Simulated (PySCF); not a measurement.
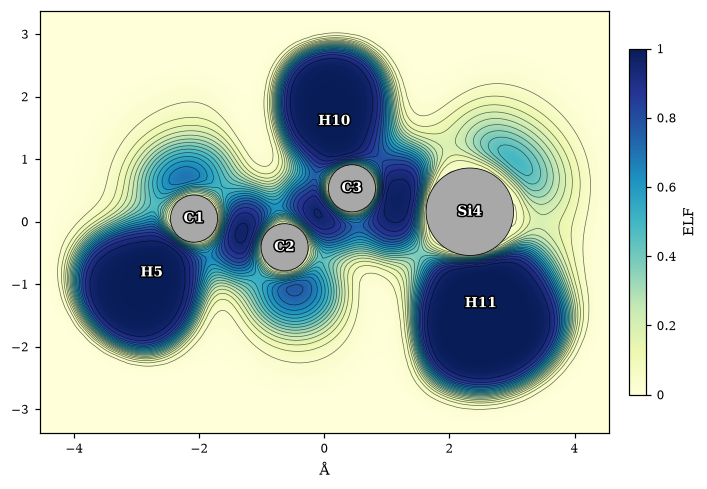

Figure 1: C3H9Si (SMILES C[CH+]C[SiH3]) (charge +1). Electron localisation function on the plane of atoms Si4, C3 and H10. Grey discs cover the atomic cores.

Geometry: B3LYP-D3(BJ)/def2-SVP.

Level of theory: PySCF 2.14.0, PBE0/pcSseg-1, SCF density, gas phase, non-relativistic.

Input

```
{"job": {"kind": "nmr", "xc": "PBE0", "basis": "pcSseg-1", "pop": false}, "charge": 1, "multiplicity": 1}
C      2.075233    -0.212229    -0.207323
C      0.660696     0.341235    -0.265023
C     -0.448718    -0.400060     0.253862
Si    -2.297827     0.123640     0.280534
H      2.782668     0.501446    -0.650983
H      2.150626    -1.157412    -0.765280
H      2.383938    -0.394770     0.832951
H      0.333285     0.668079    -1.290704
H      0.547136     1.365427     0.190048
H     -0.223016    -1.387592     0.699001
H     -2.412953     1.455864    -0.351307
H     -2.602252     0.085575     1.736371
H     -2.948816    -0.989204    -0.462145
```

Command:

```sh
OMP_NUM_THREADS=1 python ens_run.py task.json out
```

**Read the bonding off the picture.**

The section cuts through C, Si and H sites.
C–C (1.43 Å): the ELF peaks at about 0.95 between the atoms, as expected for localised, covalent bonding.
C–Si (1.92 Å): the ELF peaks at about 1 between the atoms; a shared electron pair.
C–H (1.10 Å): the ELF climbs to about 1 towards the hydrogen, as it does in any bond to H (an ordinary covalent bond to hydrogen).
C–C (1.52 Å): the ELF peaks at about 0.95 between the atoms, as expected for localised, covalent bonding.
Si–H (1.48 Å): the ELF climbs to about 1 towards the hydrogen.

Run time: the PBE0/pcSseg-1 NMR shielding run behind this (13 atoms in its input) needed 10 s of wall time on one thread of Arm Neoverse V1, with a peak memory of 0.58 GiB. The host was shared, so the time is rough.
